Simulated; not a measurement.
**Single-point calculation of Zr**

The run: single-point calculation of Zr (P6₃/mmc, 2 atoms in the cell). Method and program: DFT, PBE, PAW with the program's default frozen-core files, scalar-relativistic, no spin polarisation.

Its volume is 0.49 times that of the source entry. It belongs to a series of runs on one base structure; here: volume scaled by 0.492, to set the pressure. Figures and captions count atoms from 1; the log counts them from 0 in places.

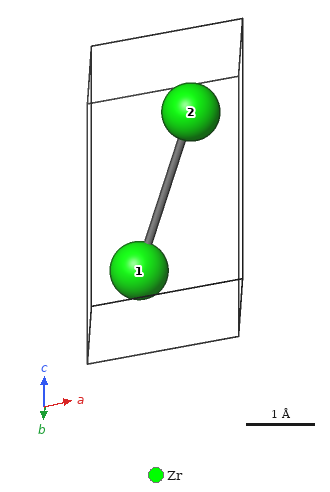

The input geometry (ball-and-stick view of the cell of the calculation, seen at an oblique angle; atoms are numbered from 1 in the order of the input).

**Input**
```yaml
crystal:
  lattice:
    - [2.550065362, 0.0, 0.0]
    - [-1.275032681, 2.2084213848, 0.0]
    - [0.0, 0.0, 4.0887424014]
  atoms:
    - { symbol: Zr, position: [0.3333333333, 0.6666666667, 0.25] }
    - { symbol: Zr, position: [0.6666666667, 0.3333333333, 0.75] }
kpoints:
  mp_grid: { grid: [17, 17, 9] }
scf:
  occupations: { method: fermi_dirac, width: 0.1 }
hamiltonian:
  xc: pbe
  pseudopotentials: { kind: paw }
output:
  forces: true
  stress: true
  eigenvalues: true
```

Hardware: 1 thread of Intel Xeon (Granite Rapids), 64 GiB of memory available, shared host.

Command:
```bash
dft run input.yaml --threads 1 --pin off --max-ram 3584MiB --backend cpu --events-out ev --progress --plain --runs-dir out
```

**The program's output**
```
Engine: dft, x86_64-unknown-linux-gnu
Pseudopotentials: kind: paw
Pseudopotential: Zr, paw, valence charge 12, recommended cutoff 420 eV (normal), Zr.paw
Functional definition: PBE
  parameter kappa = 0.804
  parameter beta = 0.06672455060314922
  exchange = pbe_x(kappa = kappa, mu = beta*pi^2/3)
  correlation = pbe_c(beta = beta)
Crystal: 2 atoms, lattice volume = 23.026 Å³
Basis set: ecut = 420 eV, 451 PW (Γ), exchange–correlation on 36×36×60 points (8 copies of the dense FFT grid, shifted against one another)
Bands: 16, of which v1, the nominal top of the filled ones, is band 12 counted from 1 (11 counted from 0)
Symmetry: 24 space group operations
Space group: P63/mmc (ITA 194), of the structure as read, at distance tolerance 2.8e-5 Å
k-points: 165 of 2601
Non-local potential: Zr, projectors of the file, l = 0: 3, l = 1: 2, l = 2: 2, l = 3: 2
PAW form: soft (Blöchl's): semilocal exchange-correlation on the pseudo side does not see the compensation charge
PAW one-centre angular grid: Zr, 590 points (default); XC on 64 Gauss nodes
Initial density: superposition of atomic densities (neutral atoms: chi_scale 0, normalization atom), corrected by the library's trained network
Initial wavefunctions: pseudopotential atomic-orbital guess
Functional: x = pbe(κ = 0.804, μ = 0.2195149727645171), c = pbe(β = 0.06672455060314922)
SCF iter   1: F=—  HF=-8358.882297 eV  |F-HF|=—  |Δ(HF+E_count)|=         —  Δρ=5.47e-2  dr2=5.36e-1  ethr=1.77e-3  ⟨swp⟩=5.1  Hψ=13833  notcnv=0
preconditioner: auto → none  [metal: Δε(μ)=0.013 eV  Ē_g=19.890 eV  σ=0.100 eV  W_gap=0.03  n_scr=2 (ndim 8)  ℏωp=34.6 eV  f_vac=0.000  D(μ)=1.10/eV (n_scr^D=8)  sad-step TF]
SCF iter   2: F=—  HF=-8358.716233 eV  |F-HF|=—  |Δ(HF+E_count)|=   1.66e-1  Δρ=2.99e-2  dr2=1.63e-1  ethr=1.77e-3  ⟨swp⟩=2.2  Hψ=4822  notcnv=0
SCF iter   3: F=—  HF=-8358.650796 eV  |F-HF|=—  |Δ(HF+E_count)|=   6.54e-2  Δρ=2.34e-3  dr2=3.64e-4  ethr=6.79e-4  ⟨swp⟩=2.0  Hψ=5165  notcnv=0
SCF iter   4: F=—  HF=-8358.651103 eV  |F-HF|=—  |Δ(HF+E_count)|=   3.07e-4  Δρ=1.95e-4  dr2=6.05e-6  ethr=1.52e-6  ⟨swp⟩=2.1  Hψ=4217  notcnv=0
SCF iter   5: F=—  HF=-8358.651097 eV  |F-HF|=—  |Δ(HF+E_count)|=   5.94e-6  Δρ=2.42e-5  dr2=7.52e-8  ethr=2.52e-8  ⟨swp⟩=2.4  Hψ=4536  notcnv=0
SCF iter   6: F=-8358.651097 eV  HF=-8358.651097 eV  |F-HF|=8.60e-10  |Δ(HF+E_count)|=   1.83e-8  Δρ=4.38e-6  dr2=2.46e-9  ethr=3.13e-10  ⟨swp⟩=2.3  Hψ=9967  notcnv=0
SCF 1 converged in 6 iterations: F = -8358.651097 eV  dr2 = 2.46e-9
  greatest PAW one-centre occupation: 0.997 electrons in one spin orbital (limit 2), on the Zr atom at site 1 (counted from 0), in its partial waves of l = 0
```

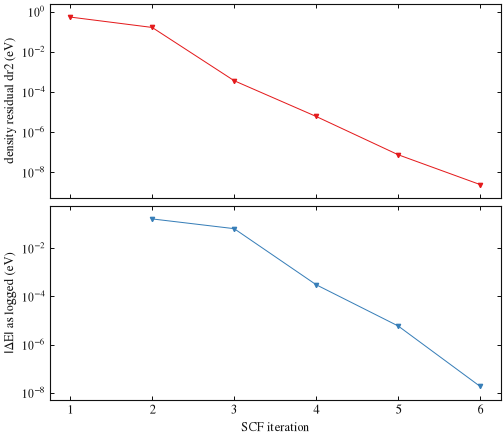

Convergence of the self-consistent field: density residual dr2 and size of the energy change against the SCF iteration. The residual falls at every step.

```
SCF converged after 6 iterations
Free energy (F): -8358.651097 eV
Harris-Foulkes:  -8358.651097 eV  (|F-HF|=8.60e-10)
Internal energy: -8358.613607 eV  (E = F + TS)
E sigma→0 (E₀):  -8358.632352 eV
Entropy (-TS):   -0.037490 eV (-18.745 meV/atom)
Fermi energy:    29.674845 eV
--- Per-component energies (eV) ---
  E_band       = 179.535248
  E_kinetic    = 726.414972
  E_local      = -554.401623  (includes V_loc(G=0)·N_el)
  E_nonlocal   = 171.601278
  E_hartree    = 205.065543
  E_xc         = -341.217182
  E_vxc        = -406.431554  (∫ρ·V_xc dr)
  E_paw        = -5914.024129  (= ΣΔE_a)
  E_vpaw       = -167.779727  (= ΣTr[D̂ρ^β])
  E_aug_tail   = 0.000058  (compensation charges beyond the density's cutoff)
  E_ewald      = -2652.052523
  E_smearing   = -0.037490  (= −TS)
  E_closure    = 0.000000  (closes the sum)
  Σ components = -8358.651097   (vs F -8358.651097, Δ=0.00e0)
--- Forces (eV/Å), atoms counted from 1 ---
  atom   1  Zr     0.00000000     0.00000000     0.00000000
  atom   2  Zr    -0.00000000    -0.00000000     0.00000000
  max |Σ_I F_I| component: 1.85e-17 eV/Å
--- Stress (GPa, compression-positive) ---
      193.056448      -0.000000       0.000000
        0.000000     193.056448       0.000000
        0.000000       0.000000     221.646744
  P = ⅓ Tr σ = 202.5865 GPa (2025.865 kbar)
--- Band table (eV; the first three rows and the last of 165) ---
  k-point 0: bands = ["-20.0054", "-18.1211", "-0.5185", "5.0728", "5.0728", "5.9271", "5.9271", "6.1136", "24.3858", "25.4052", "29.9282", "29.9282", "30.2386", "31.5987", "31.5987", "32.9726"]
  k-point 1: bands = ["-19.9573", "-18.1895", "-0.3398", "5.0975", "5.0975", "5.8690", "5.9002", "5.9002", "24.4880", "25.6399", "29.8138", "29.8138", "30.1181", "31.4040", "31.4040", "33.3364"]
  k-point 2: bands = ["-19.8165", "-18.3811", "0.1769", "5.1689", "5.1689", "5.1923", "5.8232", "5.8232", "24.7875", "26.2001", "29.6230", "29.6230", "29.8832", "30.9373", "30.9373", "34.2558"]
  k-point 164: bands = ["-17.8015", "-17.7772", "0.6251", "0.6765", "1.8166", "2.1802", "4.9203", "4.9936", "26.0055", "26.2592", "27.1030", "28.0894", "31.1938", "31.2771", "32.9773", "33.1058"]
```

**Summary**

| quantity | value |
| --- | --- |
| outcome | converged |
| space group (tolerance 0.01 Å) | P6₃/mmc (194) |
| electrons treated | 24 |
| free energy | −8358.6511 eV |
| Fermi energy | 29.675 eV |
| pressure | 202.59 GPa |
| largest force (length of the vector) | under 0.001 eV/Å |
| wall time | 1.6 s |
| peak memory | 0.36 GiB |

The cell is under a pressure of 203 GPa at this level, so it is not at its equilibrium volume.
